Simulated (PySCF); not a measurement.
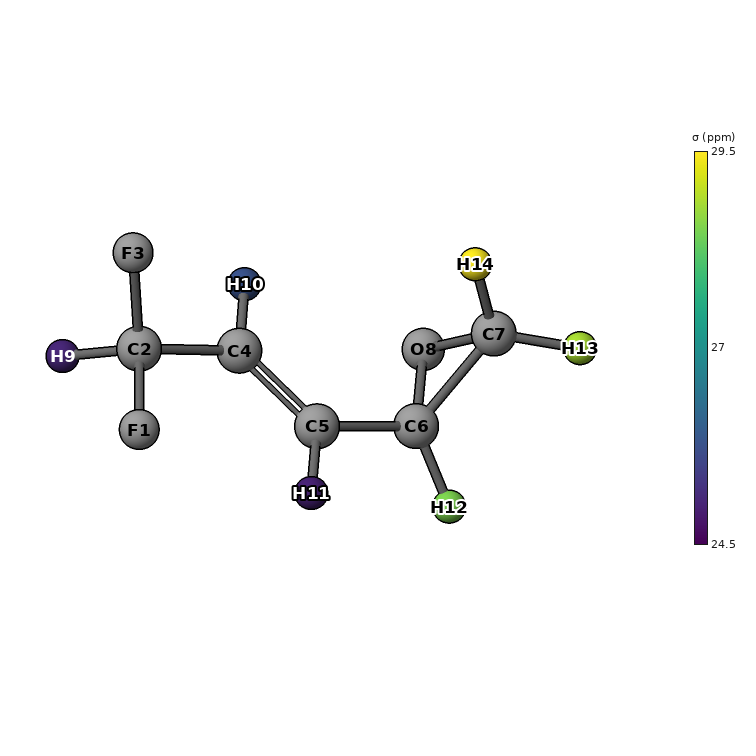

Atoms are coloured by their isotropic NMR shieldings (H only, the others grey). Computed geometry: GFN2-xTB optimisation. No frequency run is at hand to confirm it as a minimum. Method: GIAO PBE0/pcSseg-1 NMR shielding, non-relativistic, gas phase (PySCF 2.14.0).

Give the isotropic NMR shieldings of the H atoms atom by atom.

| atom | σ (ppm) |
| --- | --- |
| H9 | 25.07 |
| H10 | 25.79 |
| H11 | 24.99 |
| H12 | 28.51 |
| H13 | 28.85 |
| H14 | 29.45 |

Run time: the PBE0/pcSseg-1 NMR shielding run behind this (14 atoms in its input) took 20 s of wall time on one thread (processor not recorded).
